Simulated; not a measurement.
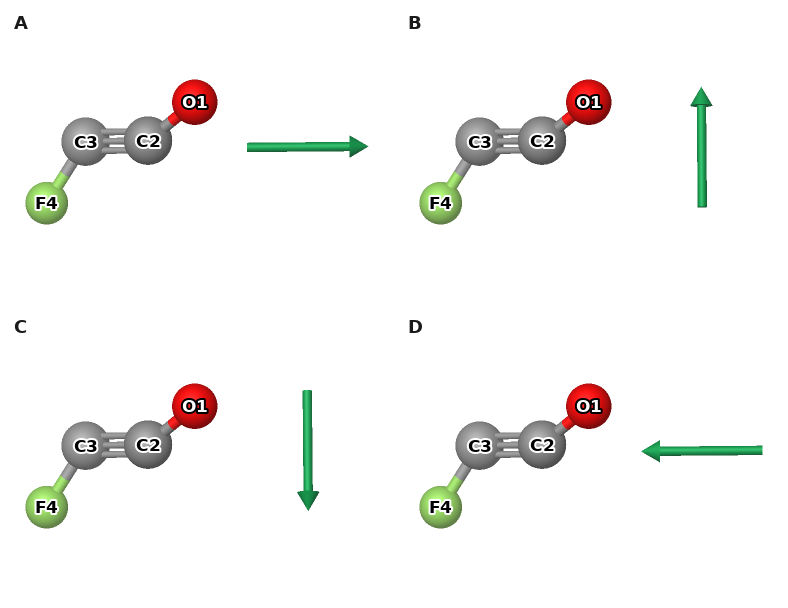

The same molecule four times, each with an arrow. The species is neutral and a spin doublet. Geometry: moved along internal coordinates away from the minimum. Properties computed with UKS PBE0-D4/def2-TZVPP.

Which arrow points along the dipole moment, from the negative to the positive end?

C. The dipole moment is 0.97 D; it points from the side of O1 to the side of F4 (the outermost atoms at the two ends).

Timing: the run behind this (4 atoms in its input) took 3.7 s on 2 threads (processor not recorded). The program was a development build.
